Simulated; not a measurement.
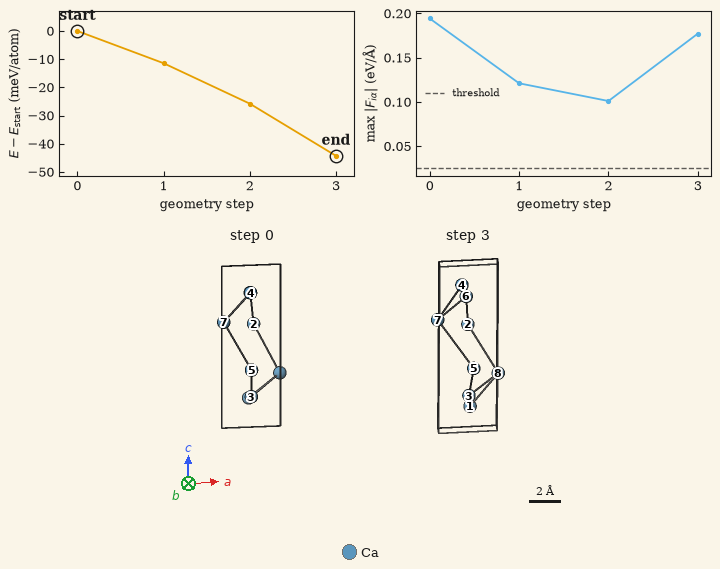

First and last geometry of a relaxation of crystalline Ca (a generated structure, set up in P1) (coarse preliminary run), with the history of the run. Style: ball-and-stick. Shown: the cell of the calculation, along the b axis.

All numbers below come from an electronic-structure code, DFT PBE, scalar-relativistic, plane waves, PAW.

Input
```yaml
crystal:
  lattice:
    - [-0.037120026, 0.0743795519, 3.8325155326]
    - [12.0258513668, -0.1703997008, -0.1188316423]
    - [-6.1604961531, 10.655758433, 0.2656250117]
  atoms:
    - { symbol: Ca, position: [0.4567722843, 0.8207000376, 0.1806689084] }
    - { symbol: Ca, position: [0.5406971741, 0.823518614, 0.6374357368] }
    - { symbol: Ca, position: [0.5027546044, 0.3612018152, 0.1873218834] }
    - { symbol: Ca, position: [0.4894771457, 0.1815568325, 0.8291003602] }
    - { symbol: Ca, position: [0.5058215922, 0.1682929811, 0.35176247] }
    - { symbol: Ca, position: [0.4841232568, 0.6598418945, 0.8310941725] }
    - { symbol: Ca, position: [0.0317116346, 0.3174627327, 0.6541965988] }
    - { symbol: Ca, position: [-0.011357692, 0.6674250925, 0.3284198698] }
basis:
  ecutwfc: 420
kpoints:
  mp_grid: { grid: [6, 3, 3] }
hamiltonian:
  xc: pbe
scf:
  occupations: { method: gaussian, width: 0.2 }
  lower_state_search: "off"
output:
  forces: true
  stress: true
  eigenvalues: true
relax:
  adjacent_minimum: "off"
  f_tol: 0.025
  max_steps: 60
  cell: { stress_tol: 0.25 }
```

Command:
```bash
dft run input.yaml --threads 1 --pin off --max-ram 2560MiB --backend cpu --events-out ev --progress --plain --runs-dir out
```

Read the history and describe the run.

Answer. The run was cut off at its time limit before the relaxation converged, so the last structure is only a point on the way. Over 3 geometry steps the energy falls by 44.3 meV per atom. Largest force component: 0.19 eV/Å at the start, 0.18 eV/Å at the end. Pressure: 0.03 GPa at the start and −0.17 GPa at the end. The atom that moves furthest relative to the cell is Ca4 (0.51 Å along [−3 1 1]). The drawn cell changes as follows: a 3.833 → 3.828 Å (−0.1 %), b 12.028 → 11.826 Å (−1.7 %), c 12.311 → 12.675 Å (+3.0 %), α 120.9° → 122.6°, β 87.5° → 86.8°, γ 91.1° → 90.7°; the volume changes by −0.8 %. Some distances before and after: Ca5–Ca7 3.616 → 3.961 Å, Ca6–Ca7 4.106 → 3.810 Å, Ca1–Ca5 3.595 → 3.768 Å, Ca1–Ca8 3.599 → 3.770 Å. Among the angles between lasting bonds that change: Ca3–Ca4–Ca7 122.0° → 138.8°, Ca6–Ca1–Ca8 117.6° → 132.4°, Ca4–Ca3–Ca8 110.6° → 98.4°. The space group stays P1 (No. 1). Cost: 9.6 min on 1 thread of Arm Neoverse N1 (shared host), peak memory 0.8 GiB.

| step | E − E(0), meV/atom | largest force component, eV/Å | pressure, GPa | volume, Å³/atom |
| --- | --- | --- | --- | --- |
| 0 | 0.00 | 0.1943 | 0.03 | 60.858 |
| 1 | -11.43 | 0.1211 | -0.02 | 60.865 |
| 2 | -25.78 | 0.1011 | -0.08 | 60.704 |
| 3 | -44.29 | 0.1772 | -0.17 | 60.347 |
